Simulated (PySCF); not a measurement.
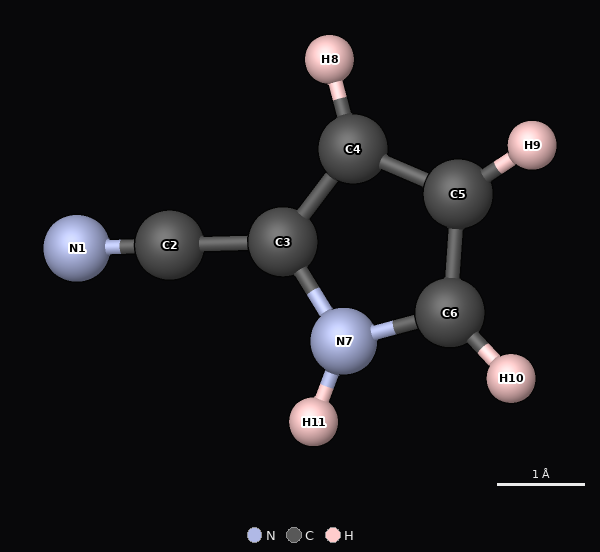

The structure (ball-and-stick view, seen at a tilt; atoms are numbered from 1 in the order of the input). Bond lengths as drawn: C–C 1.38 to 1.41 Å, C–H 1.08 Å, C–N 1.16 to 1.38 Å and H–N 1.01 Å.

**Frequency calculation of C₅H₄N₂**

The run: frequency calculation of C₅H₄N₂ (pyrrole-2-carbonitrile), SMILES N#Cc1ccc[nH]1. Method and program: B3LYP/pcSseg-1 displacements along normal modes, gas phase (PySCF 2.14.0).

The input sets isotopic masses.

### Output
```
mode    cm-1    km/mol   phi_rrr   E(+)/cm-1  E(-)/cm-1
  1    164.60     1.00       0.2      30.45      30.39
  2    175.75     6.09      -1.6      32.78      33.19
  3    485.05    44.27      -0.2      88.15      88.10
  4    515.04    26.87       0.7      94.64      94.69
  5    561.71     0.79     -13.4     100.87     101.74
  6    564.54     7.42       0.1     106.84     106.72
  7    573.43     1.06      35.8     104.52     101.95
  8    657.08     0.01       0.1     118.36     118.35
  9    683.24    42.04      -0.2     123.13     123.14
 10    812.22    62.84      -0.8     148.29     148.48
 11    826.37     6.51     -28.2     148.39     150.41
 12    887.45     4.52       0.3     159.76     159.75
 13    896.81     0.06       1.2     163.18     163.09
 14   1014.72     4.13      45.7     184.39     181.05
 15   1058.71    21.70      47.9     192.74     189.31
 16   1106.68    28.19     104.8     203.15     195.67
 17   1263.88     2.98       2.6     227.76     227.82
 18   1274.44    11.76      98.0     233.05     225.99
 19   1410.97    31.11     -80.2     251.21     256.92
 20   1431.67    17.83      43.1     259.41     256.36
 21   1461.46     0.35    -104.7     259.59     267.05
 22   1576.09     0.86     -67.8     281.35     286.23
 23   2323.44    91.76    -592.7     397.73     440.38
 24   2415.68     0.22    1191.5     480.43     394.85
 25   3240.11     0.47     706.8     611.64     560.90
 26   3253.90     0.32    1432.6     640.20     537.27
 27   3632.58   104.36   -2335.8     577.24     744.79
```

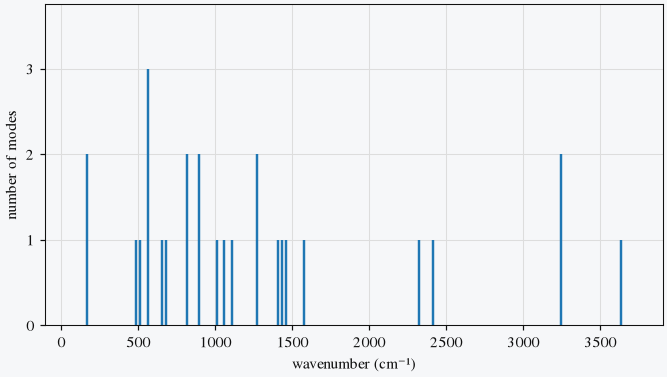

Harmonic vibrational wavenumbers from the force constants; neighbouring modes closer than 16 cm⁻¹ are counted in one stick. 27 modes from 165 to 3633 cm⁻¹, none imaginary.

This output came from the following input.

### Input
```
{"job": {"xc": "B3LYP", "basis": "pcSseg-1", "grid": 2, "temperatures": [300, 700], "kind": "vib", "mass_numbers": [14, 12, 12, 12, 12, 12, 14, 1, 1, 2, 1]}, "charge": 0, "multiplicity": 1}
N      3.375658     0.030778    -0.056483
C      2.217987     0.059591    -0.037336
C      0.805529     0.087733    -0.014503
C     -0.074184     1.156339     0.080827
C     -1.383327     0.625609     0.058965
C     -1.274426    -0.747508    -0.048552
N      0.050109    -1.066988    -0.092555
H      0.215114     2.195395     0.156847
H     -2.308133     1.183495     0.115642
H     -2.034060    -1.514904    -0.096614
H      0.431431    -1.998858    -0.170094
```

The first line tells a small driver script what to run in PySCF; the rest is the geometry in Å.

Command:
```bash
OMP_NUM_THREADS=1 python <driver script> task.json out
```

### Key numbers

| quantity | value |
| --- | --- |
| outcome | converged |
| wavenumbers, lowest and highest | 165 and 3633 cm⁻¹ |
| hardware | 1 CPU thread, shared host |
| wall time | 14 min |
| peak memory | 0.76 GiB |

Hardware: one thread of Arm Neoverse V1. The machine was shared with other jobs.
